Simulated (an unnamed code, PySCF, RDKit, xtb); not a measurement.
# C2H8NSb: a search for the lowest isomer, part 2 of 3

Only the formula C2H8NSb is given. Aim: find the structure of lowest free energy at 298.15 K, then its properties.

xtb, the unnamed code and PySCF; isolated molecules. The steps go on from the part before.

## (5) Refinement at B3LYP-D3(BJ)/def2-SVP

6 candidates are relaxed at B3LYP-D3(BJ)/def2-SVP (chosen among the lowest in one piece). The first, c189a:

File input.yaml:

```yaml
crystal:
  periodic: [false, false, false]
  atoms:
    - {symbol: C, position_ang: [-1.418943, -1.442363, -2.162563]}
    - {symbol: C, position_ang: [0.085604, 0.958484, -0.825487]}
    - {symbol: "N", position_ang: [-1.533042, -1.184175, 0.826729]}
    - {symbol: Sb, position_ang: [-0.016975, -1.199544, -0.533752]}
    - {symbol: H, position_ang: [-2.203590, -0.698532, -2.078395]}
    - {symbol: H, position_ang: [-1.859375, -2.430658, -2.114684]}
    - {symbol: H, position_ang: [-0.909758, -1.325523, -3.112403]}
    - {symbol: H, position_ang: [-0.919617, 1.365588, -0.865298]}
    - {symbol: H, position_ang: [0.629358, 1.423164, -0.010221]}
    - {symbol: H, position_ang: [0.595486, 1.177078, -1.756068]}
    - {symbol: H, position_ang: [-2.112199, -0.358672, 0.714310]}
    - {symbol: H, position_ang: [-1.185933, -1.162487, 1.778245]}
basis:
  gaussian:
    orbitals: def2-SVP
hamiltonian:
  xc: {name: B3LYP}
  dispersion: d3bj
scf:
  lower_state_search: off
relax:
  f_tol: 0.003
```

Started as:

```sh
$ dft run input.yaml --threads 2 --pin off --max-ram 4350MiB --events-out events.jsonl --progress --plain --runs-dir runs
```

Output:

```text
Warning: RAYON_NUM_THREADS=2 ignored (pool sized by the plan → 2); use --threads N
The last accepted step is kept in runs//last_step.txt (removed where the run ends without a failure and the disk answers)
Functional definition: B3LYP
  name "B3LYP"
  parameter a0 = 0.2
  parameter ax = 0.72
  parameter ac = 0.81
  exchange = (1 - a0 - ax)*slater_x + ax*b88_x + a0*exact_x
  correlation = (1 - ac)*vwn_rpa_c + ac*lyp_c
these checks for a lower state are left out or cut short: stability, starts, cluster_reference, orbital_swaps, neighbouring_geometries, increment
1293 factors; integrals over basis functions are off by at most 3.3e-4 eV
mean field evaluation 1: about -10215.0157 eV, gradient 8.4e1 eV
mean field evaluation 2: about -10189.5580 eV, gradient 1.2e2 eV
mean field evaluation 4: about -10231.1007 eV, gradient 1.1e1 eV
mean field evaluation 8: about -10231.4092 eV, gradient 3.0e-1 eV
mean field evaluation 16: about -10231.4095 eV, gradient 9.3e-6 eV
mean field -10231.40950756 eV, -375.9973643044 hartree, gradient 2.2e-6 eV, S^2 0.000000; 0 other end points of the search recorded, 0 dependent functions left out
the calculation of the forces begins
reference -10231.40975029 eV, -375.9973732244 hartree; 25, 25 occupied and 83, 83 virtual orbitals, 1293 factors
relax step   1: F+E_penalty+E_count = -10231.89331727 eV  Δ(F+E_penalty+E_count) = +0.000e0 eV  max|allowed force component| = 5.302e-1 eV/Å  Δτ_max = 0.0000 Å  (16 SCF iters, accepted)
these checks for a lower state are left out or cut short: stability, starts, cluster_reference, orbital_swaps, neighbouring_geometries, increment
1293 factors; integrals over basis functions are off by at most 3.5e-4 eV
mean field -10231.46078628 eV, -375.9992487627 hartree, gradient 2.7e-6 eV, S^2 0.000000; 0 other end points of the search recorded, 0 dependent functions left out
the calculation of the forces begins
reference -10231.46103577 eV, -375.9992579311 hartree; 25, 25 occupied and 83, 83 virtual orbitals, 1293 factors
relax step   2: F+E_penalty+E_count = -10231.92997496 eV  Δ(F+E_penalty+E_count) = -3.666e-2 eV  max|allowed force component| = 3.120e-1 eV/Å  Δτ_max = 0.1707 Å  (19 SCF iters, accepted)
these checks for a lower state are left out or cut short: stability, starts, cluster_reference, orbital_swaps, neighbouring_geometries, increment
1293 factors; integrals over basis functions are off by at most 3.6e-4 eV
mean field evaluation 32: about -10231.4794 eV, gradient 1.4e-6 eV
mean field -10231.47935355 eV, -375.9999310972 hartree, gradient 2.0e-6 eV, S^2 0.000000; 0 other end points of the search recorded, 0 dependent functions left out
the calculation of the forces begins
reference -10231.47960066 eV, -375.9999401783 hartree; 25, 25 occupied and 83, 83 virtual orbitals, 1293 factors
relax step   3: F+E_penalty+E_count = -10231.95171221 eV  Δ(F+E_penalty+E_count) = -2.174e-2 eV  max|allowed force component| = 1.340e-1 eV/Å  Δτ_max = 0.0507 Å  (20 SCF iters, accepted)
[... 5 lines left out ...]
relax step   4: F+E_penalty+E_count = -10231.95344509 eV  Δ(F+E_penalty+E_count) = -1.733e-3 eV  max|allowed force component| = 4.076e-2 eV/Å  Δτ_max = 0.0229 Å  (20 SCF iters, accepted)
[... 5 lines left out ...]
relax step   5: F+E_penalty+E_count = -10231.95345199 eV  Δ(F+E_penalty+E_count) = -6.898e-6 eV  max|allowed force component| = 6.237e-2 eV/Å  Δτ_max = 0.0276 Å  (20 SCF iters, accepted)
[... 5 lines left out ...]
relax step   6: F+E_penalty+E_count = -10231.95358990 eV  Δ(F+E_penalty+E_count) = -1.379e-4 eV  max|allowed force component| = 3.242e-2 eV/Å  Δτ_max = 0.0311 Å  (20 SCF iters, accepted)
[... 5 lines left out ...]
relax step   7: F+E_penalty+E_count = -10231.95370330 eV  Δ(F+E_penalty+E_count) = -1.134e-4 eV  max|allowed force component| = 8.651e-3 eV/Å  Δτ_max = 0.0088 Å  (13 SCF iters, accepted)
these checks for a lower state are left out or cut short: stability, starts, cluster_reference, orbital_swaps, neighbouring_geometries, increment
1293 factors; integrals over basis functions are off by at most 3.6e-4 eV
mean field evaluation 64: about -10231.4796 eV, gradient 1.5e-4 eV
mean field -10231.47955464 eV, -375.9999384869 hartree, gradient 1.2e-6 eV, S^2 0.000000; 0 other end points of the search recorded, 0 dependent functions left out
the calculation of the forces begins
reference -10231.47980136 eV, -375.9999475540 hartree; 25, 25 occupied and 83, 83 virtual orbitals, 1293 factors
relax step   8: F+E_penalty+E_count = -10231.95371650 eV  Δ(F+E_penalty+E_count) = -1.319e-5 eV  max|allowed force component| = 1.428e-3 eV/Å  Δτ_max = 0.0053 Å  (13 SCF iters, accepted)
Total energy: -10231.95396322 eV, -376.0173726810 hartree
Atom 0 at    -1.427410    -1.451081    -2.182692 Å, force     0.000046    -0.001428    -0.000182 eV/Å
Atom 1 at     0.116710     0.982707    -0.850734 Å, force    -0.000183    -0.000339    -0.001251 eV/Å
Atom 2 at    -1.565109    -1.197547     0.884583 Å, force     0.000674    -0.001362     0.000314 eV/Å
Atom 3 at    -0.037053    -1.185421    -0.520948 Å, force     0.000169    -0.000050     0.000086 eV/Å
Atom 4 at    -2.263068    -0.743790    -2.074479 Å, force     0.000148     0.000419    -0.000375 eV/Å
Atom 5 at    -1.817100    -2.478740    -2.168617 Å, force     0.000081     0.000908    -0.000102 eV/Å
Atom 6 at    -0.913912    -1.267941    -3.138520 Å, force    -0.000190     0.000276    -0.000140 eV/Å
Atom 7 at    -0.891025     1.419549    -0.924618 Å, force    -0.000310    -0.000176     0.000343 eV/Å
Atom 8 at     0.659945     1.455462    -0.019064 Å, force    -0.000333    -0.000265     0.000961 eV/Å
Atom 9 at     0.661901     1.178446    -1.787300 Å, force     0.000303     0.000286    -0.000267 eV/Å
Atom 10 at    -2.176149    -0.382071     0.806285 Å, force    -0.000267     0.001027     0.000242 eV/Å
Atom 11 at    -1.196713    -1.207214     1.836515 Å, force    -0.000137     0.000704     0.000369 eV/Å
Dipole moment:     0.071671     0.246589     0.013573 e Å
Checks for a lower state left out: stability, starts, cluster_reference, orbital_swaps, neighbouring_geometries, increment
```

Wall time 44 s (2 threads of Intel Xeon Platinum 8259CL at 2.50GHz (Skylake/Cascade Lake), shared host); peak memory 0.25 GiB.

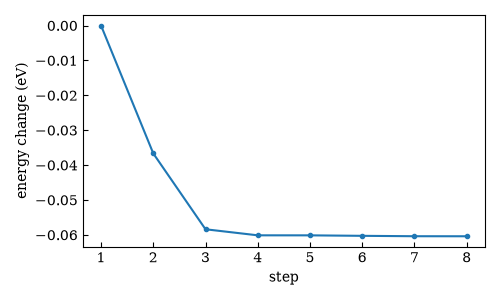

Energy along the run, all evaluated steps.

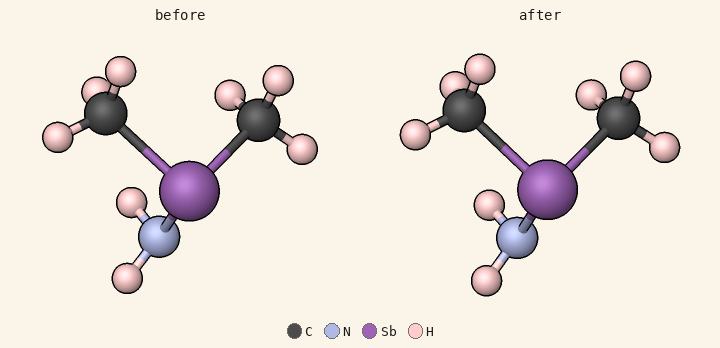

Before and after, at one scale.

After the run. Bond lengths: C1–Sb4 2.183 Å, C2–Sb4 2.198 Å, N3–Sb4 2.076 Å, C1–H5 1.100 Å, C1–H6 1.099 Å, C1–H7 1.100 Å, C2–H8 1.101 Å, C2–H9 1.100 Å, C2–H10 1.101 Å, N3–H11 1.022 Å, N3–H12 1.021 Å. Some angles: C1–Sb4–C2 92.9°, C1–Sb4–N3 92.6°, C2–Sb4–N3 99.1°, Sb4–C1–H5 109.3°, Sb4–C1–H6 109.3°, Sb4–C1–H7 110.1°, Sb4–C2–H8 109.7°, Sb4–C2–H9 110.2°, Sb4–C2–H10 109.7°, Sb4–N3–H11 112.6°.

## (6) Ranking at B3LYP-D3(BJ)/def2-SVP

```csv
label,spin,r2SCAN-D4/def2-SVP (kcal/mol),"B3LYP-D3(BJ)/def2-SVP, relaxed (kcal/mol)",time
c189a,singlet,0.0,0.0,44 s
c882b,singlet,6.8,4.4,88 s
c882a,singlet,6.2,5.3,74 s
c811a,singlet,13.9,11.3,2.7 min
c808b,singlet,13.2,11.9,74 s
c722c,singlet,13.8,13.5,2.4 min
```

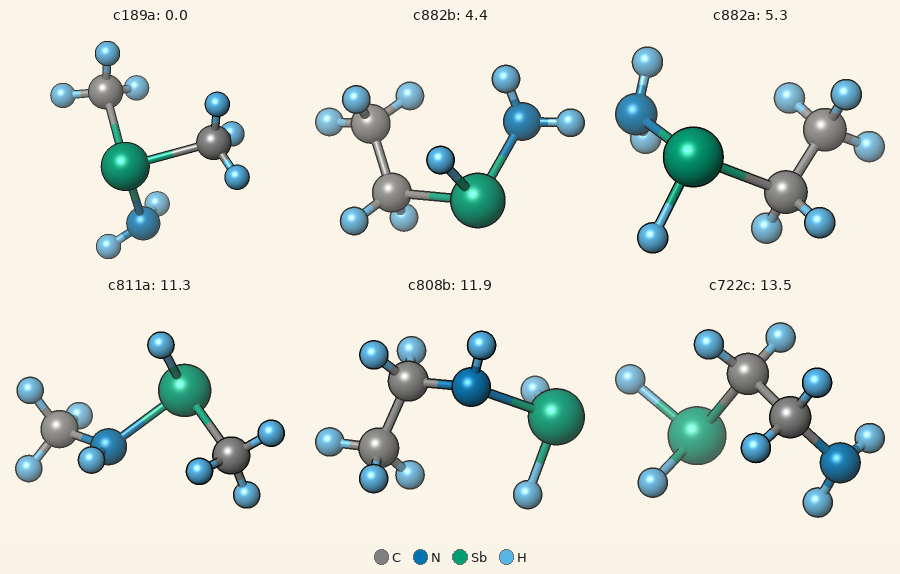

The relaxed structures, with energies at B3LYP-D3(BJ)/def2-SVP in kcal/mol.

## (7) Are they minima? Harmonic frequencies

The lowest few in one piece go on as finalists (c811a, c808b, c722c drop out). Harmonic vibrations at B3LYP-D3(BJ)/def2-SVP test each finalist and give the zero-point energy and the thermal terms. The first, c189a:

File input.yaml:

```yaml
crystal:
  periodic: [false, false, false]
  atoms:
    - {symbol: C, position_ang: [-1.427410, -1.451081, -2.182692]}
    - {symbol: C, position_ang: [0.116710, 0.982707, -0.850734]}
    - {symbol: N, position_ang: [-1.565109, -1.197547, 0.884583]}
    - {symbol: Sb, position_ang: [-0.037053, -1.185421, -0.520948]}
    - {symbol: H, position_ang: [-2.263068, -0.743790, -2.074479]}
    - {symbol: H, position_ang: [-1.817100, -2.478740, -2.168617]}
    - {symbol: H, position_ang: [-0.913912, -1.267941, -3.138520]}
    - {symbol: H, position_ang: [-0.891025, 1.419549, -0.924618]}
    - {symbol: H, position_ang: [0.659945, 1.455462, -0.019064]}
    - {symbol: H, position_ang: [0.661901, 1.178446, -1.787300]}
    - {symbol: H, position_ang: [-2.176149, -0.382071, 0.806285]}
    - {symbol: H, position_ang: [-1.196713, -1.207214, 1.836515]}
basis:
  gaussian:
    orbitals: def2-SVP
scf:
  lower_state_search: "off"
phonons: {}
hamiltonian:
  xc: {name: B3LYP}
  dispersion: d3bj
```

Started as:

```sh
$ dft run input.yaml --threads 2 --pin off --max-ram 4350MiB --events-out events.jsonl --progress --plain --runs-dir runs
```

Output (excerpt; [...] marks lines left out):

```text
Warning: RAYON_NUM_THREADS=2 ignored (pool sized by the plan → 2); use --threads N
Functional definition: B3LYP
  name "B3LYP"
[...]
1293 factors; integrals over basis functions are off by at most 3.7e-4 eV
[...]
mean field -10231.47951213 eV, -375.9999369250 hartree, gradient 3.9e-6 eV, S^2 0.000000; 0 other end points of the search recorded, 0 dependent functions left out
[...]
Atom 11 at    -1.196713    -1.207214     1.836515 Å, force    -0.000137     0.000727     0.000345 eV/Å
Dipole moment:     0.071667     0.246590     0.013575 e Å
Vibrations: 95.31 116.20 148.06 172.39 190.62 218.60 491.59 504.03 513.56 640.09 709.57 739.04 751.47 820.90 888.47 1207.49 1221.34 1426.96 1429.59 1435.36 1441.54 1542.35 3031.07 3039.46 3135.90 3143.67 3146.41 3156.03 3482.54 3580.78 cm⁻¹, zero-point energy 2.629730 eV
Checks for a lower state left out: stability, starts, cluster_reference, orbital_swaps, neighbouring_geometries, increment
```

Run time: 4.2 min. Hardware: 2 threads of Intel Xeon Platinum 8259CL at 2.50GHz (Skylake/Cascade Lake), shared host; peak memory 0.25 GiB.

## (8) Zero-point energy and free-energy terms

At 298.15 K and 1 atm, ideal gas, rigid rotor and harmonic oscillator:

```csv
label,SMILES,spin,point group,lowest mode (cm⁻¹),zero-point (kcal/mol),G − E (kcal/mol)
c189a,[CH3][Sb]([CH3])[NH2],singlet,C1,95,60.6,39.8
c882b,C[CH2][SbH][NH2],singlet,C1,83,60.8,40.5
c882a,C[CH2][SbH][NH2],singlet,C1,68,60.7,40.3
```

Chiral structures get −RT ln 2 for their mirror image.

## (9) Last filter: a higher level

Each finalist gets a single point at CCSD(T)/def2-SVP + MP2/def2-TZVPP - MP2/def2-SVP.

c189a, CCSD(T)/def2-SVP:

input.yaml: that of step 7 with these lines changed.

```diff
@@ -18,7 +18,4 @@
     orbitals: def2-SVP
-scf:
-  lower_state_search: "off"
-phonons: {}
-hamiltonian:
-  xc: {name: B3LYP}
-  dispersion: d3bj
+correlation:
+  method: ccsd_t
+  frozen_orbitals: {"N": 1, Sb: 4, C: 1, H: 0}
```

Started as:

```sh
$ dft run input.yaml --threads 2 --pin off --max-ram 4350MiB --events-out events.jsonl --progress --plain --runs-dir runs
```

Output (excerpt; [...] marks lines left out):

```text
Warning: RAYON_NUM_THREADS=2 ignored (pool sized by the plan → 2); use --threads N
Functional definition: HF
  name "HF"
[...]
1188 factors; integrals over basis functions are off by at most 1.6e-3 eV
[...]
mean field -10176.47785845 eV, -373.9786634337 hartree, gradient 9.9e-6 eV, S^2 0.000000; 0 other end points of the search recorded, 0 dependent functions left out
7 core orbitals not correlated: weight in the atoms' cores, before any rotation towards them, 1.000 or more for the frozen orbitals, at most 0.000 for the correlated occupied ones
reference -10176.47785845 eV, -373.9786634337 hartree; 18, 18 occupied and 83, 83 virtual orbitals, 1188 factors
second order -16.11588230 eV of doubles, -0.00000000 eV of singles
cycle   1  -16.97319864 eV  change   -8.6e-1 eV  update   9.4e-2
[...]
cycle   9  -17.54174066 eV  change    9.3e-6 eV  update   3.8e-5
perturbative correction -0.53135028 eV, -0.0195267627 hartree
Total energy: -10194.55094939 eV, -374.6428372753 hartree
```

Wall time 16 s (2 threads of Intel Xeon Platinum 8259CL at 2.50GHz (Skylake/Cascade Lake), shared host); peak memory 0.61 GiB.

## (10) c189a at MP2/def2-TZVPP

File input.yaml:

```yaml
crystal:
  periodic: [false, false, false]
  atoms:
    - symbol: C
      position_ang: [-1.427410, -1.451081, -2.182692]
    - symbol: C
      position_ang: [0.116710, 0.982707, -0.850734]
    - symbol: "N"
      position_ang: [-1.565109, -1.197547, 0.884583]
    - symbol: Sb
      position_ang: [-0.037053, -1.185421, -0.520948]
    - symbol: H
      position_ang: [-2.263068, -0.743790, -2.074479]
    - symbol: H
      position_ang: [-1.817100, -2.478740, -2.168617]
    - symbol: H
      position_ang: [-0.913912, -1.267941, -3.138520]
    - symbol: H
      position_ang: [-0.891025, 1.419549, -0.924618]
    - symbol: H
      position_ang: [0.659945, 1.455462, -0.019064]
    - symbol: H
      position_ang: [0.661901, 1.178446, -1.787300]
    - symbol: H
      position_ang: [-2.176149, -0.382071, 0.806285]
    - symbol: H
      position_ang: [-1.196713, -1.207214, 1.836515]
basis:
  gaussian:
    orbitals: def2-TZVPP
correlation:
  method: mp2
  frozen_orbitals: {"N": 1, Sb: 4, C: 1, H: 0}
```

Started as:

```sh
$ dft run input.yaml --threads 2 --pin off --max-ram 4350MiB --events-out events.jsonl --progress --plain --runs-dir runs
```

Output (excerpt; [...] marks lines left out):

```text
Warning: RAYON_NUM_THREADS=2 ignored (pool sized by the plan → 2); use --threads N
Functional definition: HF
  name "HF"
[...]
1634 factors; integrals over basis functions are off by at most 1.2e-3 eV
[...]
mean field -10181.22874379 eV, -374.1532552494 hartree, gradient 2.2e-6 eV, S^2 0.000000; 0 other end points of the search recorded, 0 dependent functions left out
7 core orbitals not correlated: weight in the atoms' cores, before any rotation towards them, 1.000 or more for the frozen orbitals, at most 0.000 for the correlated occupied ones
reference -10181.22874379 eV, -374.1532552494 hartree; 18, 18 occupied and 230, 230 virtual orbitals, 1634 factors
second order -25.52962923 eV of doubles, -0.00000000 eV of singles
Total energy: -10206.75837301 eV, -375.0914518189 hartree
```

Wall time 8.4 s (2 threads of Intel Xeon Platinum 8259CL at 2.50GHz (Skylake/Cascade Lake), shared host); peak memory 0.68 GiB.

## (11) c882b at CCSD(T)/def2-SVP

File input.yaml:

```yaml
basis:
  gaussian:
    orbitals: def2-SVP
crystal:
  periodic: [false, false, false]
  atoms:
    - {symbol: C, position_ang: [1.460114, -1.879558, 1.132260]}
    - {symbol: C, position_ang: [0.797590, -1.794459, -0.237498]}
    - {symbol: N, position_ang: [-1.450472, -0.536872, 1.529164]}
    - {symbol: Sb, position_ang: [-0.723963, -0.213195, -0.396266]}
    - {symbol: H, position_ang: [0.704476, -2.022208, 1.920425]}
    - {symbol: H, position_ang: [2.024665, -0.961658, 1.366028]}
    - {symbol: H, position_ang: [2.166126, -2.726512, 1.187450]}
    - {symbol: H, position_ang: [0.275190, -2.732162, -0.487105]}
    - {symbol: H, position_ang: [1.527788, -1.605143, -1.041806]}
    - {symbol: H, position_ang: [0.436816, 1.019166, 0.002611]}
    - {symbol: H, position_ang: [-0.874637, -0.091864, 2.244725]}
    - {symbol: H, position_ang: [-2.391788, -0.153999, 1.624076]}
correlation:
  method: ccsd_t
  frozen_orbitals: {"N": 1, Sb: 4, C: 1, H: 0}
```

Started as:

```sh
$ dft run input.yaml --threads 2 --pin off --max-ram 4350MiB --events-out events.jsonl --progress --plain --runs-dir runs
```

Output (excerpt; [...] marks lines left out):

```text
Warning: RAYON_NUM_THREADS=2 ignored (pool sized by the plan → 2); use --threads N
Functional definition: HF
  name "HF"
[...]
1189 factors; integrals over basis functions are off by at most 1.3e-3 eV
[...]
mean field -10176.28488985 eV, -373.9715719683 hartree, gradient 6.5e-6 eV, S^2 0.000000; 0 other end points of the search recorded, 0 dependent functions left out
7 core orbitals not correlated: weight in the atoms' cores, before any rotation towards them, 1.000 or more for the frozen orbitals, at most 0.000 for the correlated occupied ones
reference -10176.28488985 eV, -373.9715719683 hartree; 18, 18 occupied and 83, 83 virtual orbitals, 1189 factors
second order -16.13099444 eV of doubles, -0.00000000 eV of singles
cycle   1  -17.01017012 eV  change   -8.8e-1 eV  update   9.6e-2
[...]
cycle   9  -17.59562065 eV  change   -1.8e-6 eV  update   4.0e-5
perturbative correction -0.53405531 eV, -0.0196261707 hartree
Total energy: -10194.41456582 eV, -374.6378252713 hartree
```

Wall time 14 s (2 threads of Intel Xeon Platinum 8259CL at 2.50GHz (Skylake/Cascade Lake), shared host); peak memory 0.61 GiB.

[end of part 2 of 3]
